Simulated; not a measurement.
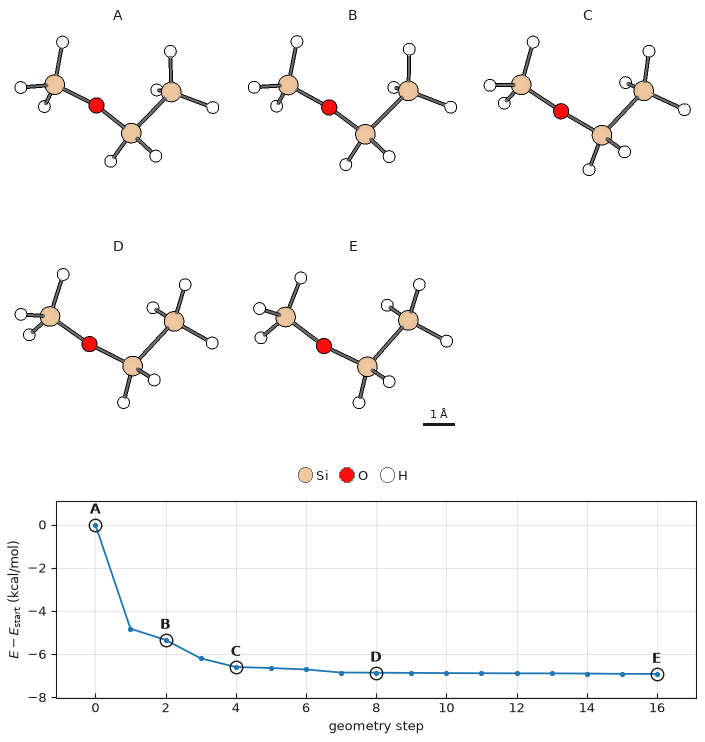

Frames of a relaxation of Si3H8O, marked on the history of the run. A ball-and-stick model, seen at a tilt.

The run prepares the start of a later molecular dynamics calculation, from a guessed geometry.

Computed with an electronic-structure code, RKS B3LYP-D4/6-31G*. Set-up: no spin polarisation; force threshold 0.02 eV/Å; at most 40 steps.

**What happens along the run?**

The largest move after the best rigid fit is that of an H atom, 0.61 Å. Largest moves by element: H 0.61 Å, O 0.50 Å, Si 0.17 Å. Near-neighbour distances that change, for instance: Si–Si 2.218 → 2.351 Å, H–Si 1.460 → 1.489 Å, O–Si 1.680 → 1.652 Å. Among the angles between lasting bonds that change: Si–O–Si 125.0° → 143.9°, O–Si–Si 109.5° → 112.0°, Si–Si–H 109.5° → 111.7°. Among other motions, groups turn about O–Si by about 45°, Si–Si by about 40°, O–Si by about 30°. The energy falls by 6.92 kcal/mol in 16 geometry steps. Largest force component: 1.1 eV/Å at the start, 0.017 eV/Å at the end. The forces were under the threshold at step 7 (counted from 0), but the run went on from there. From step 0 to 2: an H atom moves most (0.15 Å), energy −5.34 kcal/mol. From step 2 to 4: an H atom moves most (0.32 Å), energy −1.26 kcal/mol. From step 4 to 8: H atoms move most (0.25 Å), energy −0.26 kcal/mol. From step 8 to 16: an H atom moves most (0.26 Å), energy −0.06 kcal/mol.

| step | E − E(0), kcal/mol | largest force component, eV/Å |
| --- | --- | --- |
| 0 | 0.00 | 1.0974 |
| 1 | -4.82 | 0.4298 |
| 2 | -5.34 | 0.3221 |
| 3 | -6.20 | 0.1136 |
| 4 | -6.60 | 0.0776 |
| 5 | -6.65 | 0.3453 |
| 6 | -6.71 | 0.3605 |
| 7 | -6.86 | 0.0123 |
| 8 | -6.86 | 0.0437 |
| 9 | -6.87 | 0.0477 |
| 10 | -6.88 | 0.0124 |
| 11 | -6.89 | 0.0221 |
| 12 | -6.89 | 0.0298 |
| 13 | -6.90 | 0.0573 |
| 14 | -6.90 | 0.0553 |
| 15 | -6.92 | 0.0172 |
| 16 | -6.92 | 0.0168 |

The B3LYP-D4/6-31G* relaxation behind this (12 atoms in its input) took 83 s on one thread of Arm Neoverse V2, with a peak memory of 0.19 GiB. Command: `dft run input.yaml --threads 1 --pin off --max-ram 2048MiB --backend cpu --events-out ev --progress --plain --runs-dir out`. The host was shared with other jobs. The program was a development build.
